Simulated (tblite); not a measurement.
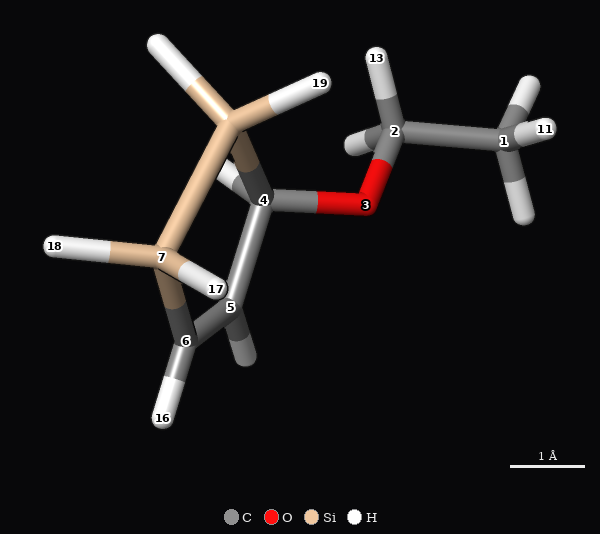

The starting structure (stick view, seen at a tilt; atoms are numbered from 1 in the order of the input). Bond lengths as drawn: C–C 1.34 to 1.53 Å, C–H 1.08 to 1.11 Å, C–O 1.43 to 1.44 Å, C–Si 1.85 to 1.94 Å, H–Si 1.48 to 1.49 Å and Si–Si 2.32 Å.

# Run report: C5H12OSi2, geometry relaxation

C5H12OSi2, computed with GFN2-xTB geometry optimisation, gas phase (tblite 0.8.0).

It belongs to a series of runs on one base structure; here: H on C replaced by OC2H5.

## Input file
```
{"job": {"kind": "relax", "xc": "GFN2-xTB", "basis": "xTB"}, "charge": 0, "multiplicity": 1}
C     -3.286500    -0.414400    -0.440600
C     -2.145100     0.325800     0.203600
O     -0.942100    -0.441500     0.006800
C      0.220600     0.202200     0.535200
C      1.071100    -0.929000     1.128700
C      2.353600    -1.130200     0.780700
Si     3.166800    -0.007900    -0.451300
Si     1.251900     1.267500    -0.712500
H     -4.227500     0.131100    -0.299400
H     -3.408300    -1.416500    -0.011500
H     -3.117800    -0.538400    -1.514200
H     -2.330000     0.419500     1.289800
H     -2.039300     1.318600    -0.219500
H     -0.050300     0.854200     1.374000
H      0.586000    -1.580500     1.838700
H      2.948500    -1.935200     1.208500
H      3.578400    -0.745600    -1.667800
H      4.285100     0.740300     0.171900
H      0.678500     1.225100    -2.091300
H      1.401300     2.665800    -0.217800
```

The first line tells a small driver script what to run in tblite; the rest is the geometry in Å.

Run on 1 CPU thread, shared host.

Command:
```bash
OMP_NUM_THREADS=1 python <driver script> task.json out
```

## Log
```
step      E/eV     max force
  0    -660.68205    1.234
  1    -660.75703    0.782
  2    -660.78061    0.401
  3    -660.79861    0.295
  4    -660.81741    0.284
  5    -660.82558    0.260
  6    -660.83894    0.229
  7    -660.84765    0.237
  8    -660.85617    0.275
  9    -660.86115    0.204
 10    -660.86474    0.168
 11    -660.86741    0.134
 12    -660.86928    0.112
 13    -660.87063    0.114
 14    -660.87191    0.092
 15    -660.87319    0.099
 16    -660.87430    0.078
 17    -660.87505    0.053
 18    -660.87556    0.059
 19    -660.87607    0.058
 20    -660.87669    0.055
 21    -660.87741    0.066
 22    -660.87822    0.072
 23    -660.87908    0.080
 24    -660.87992    0.067
 25    -660.88063    0.055
 26    -660.88116    0.044
 27    -660.88159    0.049
 28    -660.88206    0.055
 29    -660.88275    0.062
 30    -660.88383    0.084
 31    -660.88534    0.102
 32    -660.88691    0.101
 33    -660.88810    0.076
 34    -660.88883    0.076
 35    -660.88936    0.062
 36    -660.89002    0.068
 37    -660.89077    0.071
 38    -660.89152    0.067
 39    -660.89227    0.077
 40    -660.89312    0.073
 41    -660.89405    0.073
 42    -660.89486    0.054
 43    -660.89547    0.057
 44    -660.89601    0.046
 45    -660.89665    0.058
 46    -660.89730    0.054
 47    -660.89779    0.054
 48    -660.89808    0.042
 49    -660.89833    0.047
 50    -660.89859    0.043
 51    -660.89896    0.035
 52    -660.89911    0.039
 53    -660.89947    0.042
 54    -660.89990    0.055
 55    -660.90054    0.064
 56    -660.90107    0.047
 57    -660.90147    0.042
 58    -660.90183    0.045
 59    -660.90224    0.046
 60    -660.90268    0.047
 61    -660.90304    0.034
 62    -660.90331    0.029
 63    -660.90354    0.034
 64    -660.90377    0.032
 65    -660.90398    0.030
 66    -660.90415    0.023
 67    -660.90431    0.032
 68    -660.90448    0.031
 69    -660.90467    0.030
 70    -660.90488    0.026
 71    -660.90506    0.027
 72    -660.90518    0.027
 73    -660.90528    0.024
 74    -660.90538    0.027
 75    -660.90550    0.024
 76    -660.90562    0.036
 77    -660.90573    0.027
 78    -660.90583    0.027
 79    -660.90591    0.021
 80    -660.90599    0.023
 81    -660.90610    0.018
 82    -660.90619    0.020
 83    -660.90626    0.019
 84    -660.90632    0.020
 85    -660.90638    0.018
 86    -660.90643    0.015
 87    -660.90648    0.014
 88    -660.90654    0.018
 89    -660.90660    0.019
 90    -660.90667    0.018
 91    -660.90672    0.019
 92    -660.90678    0.017
 93    -660.90683    0.019
 94    -660.90687    0.016
 95    -660.90691    0.014
 96    -660.90695    0.015
 97    -660.90700    0.022
 98    -660.90707    0.023
 99    -660.90714    0.015
100    -660.90719    0.014
101    -660.90724    0.015
102    -660.90729    0.020
103    -660.90734    0.015
104    -660.90737    0.012
105    -660.90739    0.010
106    -660.90742    0.017
107    -660.90747    0.025
108    -660.90757    0.026
109    -660.90765    0.022
110    -660.90772    0.022
111    -660.90779    0.018
112    -660.90786    0.023
113    -660.90793    0.017
114    -660.90798    0.012
115    -660.90800    0.012
116    -660.90804    0.016
117    -660.90811    0.020
118    -660.90819    0.020
119    -660.90828    0.023
120    -660.90839    0.027
121    -660.90854    0.043
122    -660.90879    0.059
123    -660.90913    0.058
124    -660.90947    0.055
125    -660.90970    0.038
126    -660.90986    0.034
127    -660.90998    0.033
128    -660.91010    0.027
129    -660.91023    0.021
130    -660.91031    0.026
131    -660.91045    0.025
132    -660.91060    0.022
133    -660.91071    0.021
134    -660.91078    0.018
135    -660.91084    0.016
136    -660.91092    0.019
137    -660.91102    0.019
138    -660.91113    0.020
139    -660.91121    0.020
140    -660.91126    0.013
141    -660.91129    0.009
```

## Trajectory as extended XYZ (Å, eV, eV/Å), 5 of the 142 frames kept, from step=0 to step=141
```
20
Properties=species:S:1:pos:R:3:forces:R:3 step=0 energy=-660.68205
C    -3.2865   -0.4144   -0.4406   -0.6750  -0.3850  -0.3420
C    -2.1451    0.3258    0.2036    0.7020  -0.9220   0.3170
O    -0.9421   -0.4415    0.0068   -0.6050   0.9860   0.1770
C     0.2206    0.2022    0.5352    0.3960  -0.7740   0.3270
C     1.0711   -0.9290    1.1287    0.9880   0.4230  -0.6070
C     2.3536   -1.1302    0.7807   -0.6740  -0.2960   0.5490
Si    3.1668   -0.0079   -0.4513    0.0520   0.7090  -0.6040
Si    1.2519    1.2675   -0.7125    0.2420  -0.1030  -0.4800
H    -4.2275    0.1311   -0.2994    0.2660  -0.0810  -0.0140
H    -3.4083   -1.4165   -0.0115    0.1370   0.2940  -0.0400
H    -3.1178   -0.5384   -1.5142    0.0390   0.0790   0.2030
H    -2.3300    0.4195    1.2898    0.0660   0.0730  -0.1160
H    -2.0393    1.3186   -0.2195    0.1500   0.3540  -0.1920
H    -0.0503    0.8542    1.3740   -0.2560  -0.0430   0.1780
H     0.5860   -1.5805    1.8387   -0.2240   0.0160  -0.0020
H     2.9485   -1.9352    1.2085   -0.4190   0.0430   0.1100
H     3.5784   -0.7456   -1.6678    0.1580   0.0860   0.2980
H     4.2851    0.7403    0.1719   -0.0430  -0.2940  -0.1740
H     0.6785    1.2251   -2.0913   -0.0120   0.1510   0.5800
H     1.4013    2.6658   -0.2178   -0.2890  -0.3160  -0.1670
20
Properties=species:S:1:pos:R:3:forces:R:3 step=35 energy=-660.88936
C    -3.2314   -0.3932   -0.4729    0.0110   0.0330   0.0050
C    -2.0861    0.3693    0.1749   -0.0140   0.0020   0.0060
O    -0.9345   -0.4239    0.0876   -0.0220  -0.0300   0.0110
C     0.2408    0.1736    0.6358   -0.0200   0.0100  -0.0260
C     1.0982   -0.9554    1.1325    0.0280   0.0160   0.0130
C     2.3621   -1.1449    0.7746    0.0220  -0.0020  -0.0170
Si    3.1341    0.0300   -0.4814    0.0230   0.0280  -0.0250
Si    1.1741    1.2240   -0.6973    0.0360  -0.0040  -0.0060
H    -4.1648    0.1447   -0.3299    0.0000  -0.0230  -0.0180
H    -3.3050   -1.3804   -0.0216   -0.0320   0.0470  -0.0240
H    -3.0398   -0.5112   -1.5364   -0.0190  -0.0170   0.0210
H    -2.3156    0.5777    1.2345   -0.0120   0.0130  -0.0070
H    -1.9285    1.3383   -0.3291    0.0140  -0.0290   0.0000
H    -0.0500    0.7779    1.5116   -0.0010   0.0110   0.0000
H     0.5875   -1.6406    1.8003   -0.0010   0.0040   0.0190
H     2.9026   -1.9841    1.1883    0.0190  -0.0180   0.0000
H     3.6673   -0.7301   -1.6189   -0.0030  -0.0060  -0.0100
H     4.2776    0.7441    0.1024    0.0170  -0.0030   0.0190
H     0.4000    1.1527   -1.9390   -0.0020  -0.0040   0.0110
H     1.2062    2.6423   -0.3039   -0.0430  -0.0270   0.0280
20
Properties=species:S:1:pos:R:3:forces:R:3 step=70 energy=-660.90488
C    -3.2313   -0.3364   -0.4960   -0.0040  -0.0050   0.0000
C    -2.0566    0.3706    0.1608   -0.0140   0.0030   0.0030
O    -0.9617   -0.5055    0.1961   -0.0200   0.0110  -0.0050
C     0.2350    0.1032    0.6786   -0.0050  -0.0120   0.0110
C     1.1390   -1.0021    1.1458    0.0120  -0.0030   0.0040
C     2.4032   -1.1457    0.7646    0.0100   0.0170  -0.0060
Si    3.1196    0.0738   -0.4848    0.0150  -0.0140  -0.0050
Si    1.1088    1.1826   -0.6728    0.0110  -0.0080   0.0080
H    -4.1111    0.3020   -0.4712    0.0190  -0.0180  -0.0030
H    -3.4424   -1.2629    0.0324   -0.0080   0.0230  -0.0040
H    -2.9911   -0.5766   -1.5286    0.0040   0.0010   0.0180
H    -2.3204    0.6797    1.1875   -0.0030  -0.0020  -0.0040
H    -1.7948    1.2830   -0.4014   -0.0020  -0.0140   0.0000
H    -0.0252    0.7100    1.5650    0.0130   0.0040   0.0110
H     0.6709   -1.7044    1.8272   -0.0190   0.0000  -0.0110
H     2.9801   -1.9675    1.1673   -0.0020   0.0170  -0.0160
H     3.6385   -0.6470   -1.6554    0.0120   0.0000   0.0070
H     4.2590    0.8043    0.0896   -0.0200  -0.0070   0.0030
H     0.3479    1.0534   -1.9180   -0.0020   0.0000  -0.0100
H     1.0276    2.5961   -0.2747    0.0030   0.0050   0.0000
20
Properties=species:S:1:pos:R:3:forces:R:3 step=106 energy=-660.90742
C    -3.2341   -0.3254   -0.4814   -0.0030   0.0010   0.0010
C    -2.0576    0.3808    0.1720   -0.0030   0.0000   0.0000
O    -0.9770   -0.5110    0.2308    0.0030   0.0030  -0.0020
C     0.2363    0.0887    0.6793   -0.0030   0.0030   0.0020
C     1.1403   -1.0255    1.1223   -0.0050  -0.0010  -0.0070
C     2.4065   -1.1559    0.7428   -0.0020  -0.0010  -0.0030
Si    3.1238    0.0927   -0.4747    0.0160   0.0030  -0.0020
Si    1.0954    1.1650   -0.6859    0.0060  -0.0070   0.0140
H    -4.0842    0.3480   -0.5469   -0.0050  -0.0010   0.0020
H    -3.5115   -1.1997    0.1011    0.0000   0.0010   0.0050
H    -2.9550   -0.6519   -1.4794   -0.0080   0.0030  -0.0040
H    -2.3239    0.7167    1.1890   -0.0030   0.0020   0.0040
H    -1.7784    1.2755   -0.4091    0.0000  -0.0010  -0.0070
H     0.0083    0.7009    1.5716   -0.0020  -0.0050   0.0040
H     0.6653   -1.7461    1.7789    0.0020  -0.0050   0.0020
H     2.9835   -1.9863    1.1254    0.0090   0.0020   0.0000
H     3.7021   -0.5986   -1.6355   -0.0030   0.0050   0.0120
H     4.2199    0.8509    0.1450    0.0030  -0.0020  -0.0010
H     0.3415    1.0105   -1.9323   -0.0030   0.0000  -0.0110
H     0.9936    2.5812   -0.3009    0.0000   0.0010  -0.0080
20
Properties=species:S:1:pos:R:3:forces:R:3 step=141 energy=-660.91129
C    -3.2952   -0.2904   -0.3821   -0.0040   0.0020  -0.0010
C    -2.0498    0.4084    0.1387   -0.0060   0.0000  -0.0020
O    -1.0051   -0.5246    0.1998   -0.0010  -0.0020   0.0000
C     0.2361    0.0348    0.6140    0.0050  -0.0010  -0.0010
C     1.1289   -1.1002    1.0217    0.0050  -0.0010  -0.0020
C     2.4206   -1.1743    0.7188    0.0080   0.0000  -0.0020
Si    3.1734    0.1674   -0.3708    0.0010  -0.0030  -0.0030
Si    1.1061    1.1196   -0.7390    0.0000   0.0030   0.0010
H    -4.1244    0.4100   -0.4311    0.0030   0.0060  -0.0050
H    -3.5606   -1.1132    0.2763    0.0070   0.0010   0.0040
H    -3.1023   -0.6915   -1.3732   -0.0070   0.0020  -0.0020
H    -2.2355    0.8319    1.1412   -0.0010  -0.0060   0.0020
H    -1.7717    1.2438   -0.5259   -0.0060  -0.0020  -0.0050
H     0.0512    0.6452    1.5189    0.0030  -0.0020   0.0010
H     0.6296   -1.8767    1.5902   -0.0030   0.0040   0.0050
H     2.9964   -2.0155    1.0786   -0.0010  -0.0010   0.0050
H     3.8966   -0.4421   -1.4947    0.0080   0.0050   0.0000
H     4.1590    0.9646    0.3737   -0.0050  -0.0040  -0.0010
H     0.4424    0.8731   -2.0225   -0.0060   0.0010   0.0070
H     0.8993    2.5405   -0.4205    0.0000  -0.0020  -0.0010
```

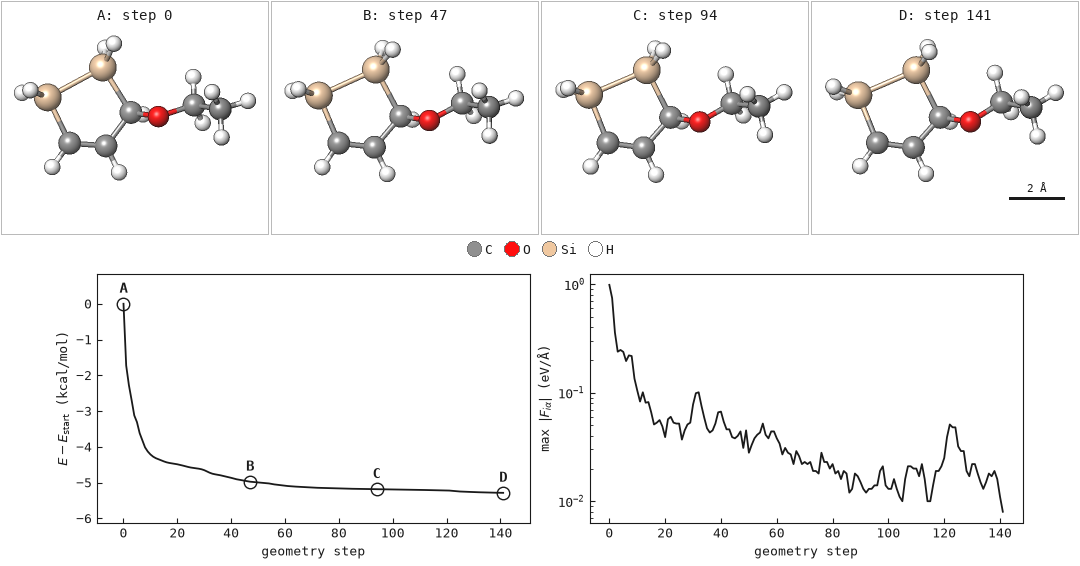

Frames of the relaxation (ball-and-stick view, seen at a tilt) above the curves, on which the letters mark them (steps are counted from 0).

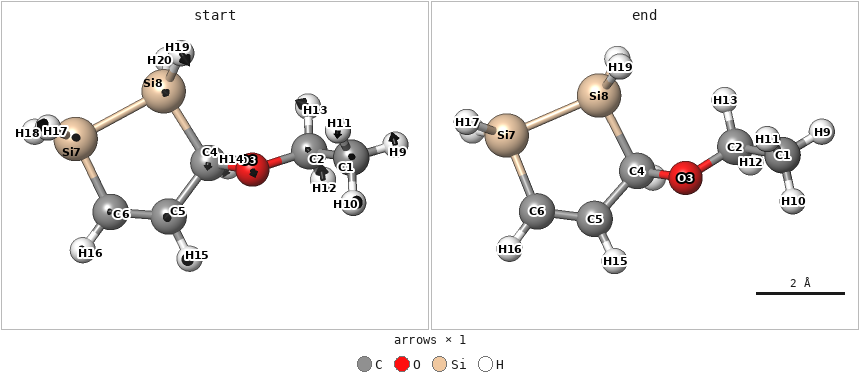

Before (left) and after (right) the relaxation, at one scale (ball-and-stick view, seen at a tilt). The black arrows give the displacements, at true length. H20 moves most after the best rigid fit: 0.55 Å. Largest moves by element: H 0.55 Å, C 0.22 Å, O 0.22 Å, Si 0.20 Å. Distances before and after: C2–O3 1.440 → 1.402 Å, C4–C5 1.535 → 1.501 Å, C6–Si7 1.854 → 1.885 Å, Si8–H19 1.494 → 1.466 Å. Among the angles that change: H17–Si7–H18 112.8° → 106.4°, Si7–Si8–H20 113.3° → 119.4°, Si8–Si7–H17 114.3° → 119.4°. Over 141 geometry steps the energy falls by 5.29 kcal/mol. The largest force component goes from 0.99 to 0.008 eV/Å. (Atoms are counted from 1 in the order of the input.)

## Summary

```tsv
quantity	value
outcome	converged
total energy	−660.9113 eV
wall time	1.3 s
peak memory	0.18 GiB
```

Hardware: one thread of Arm Neoverse V1. The machine was shared with other jobs.
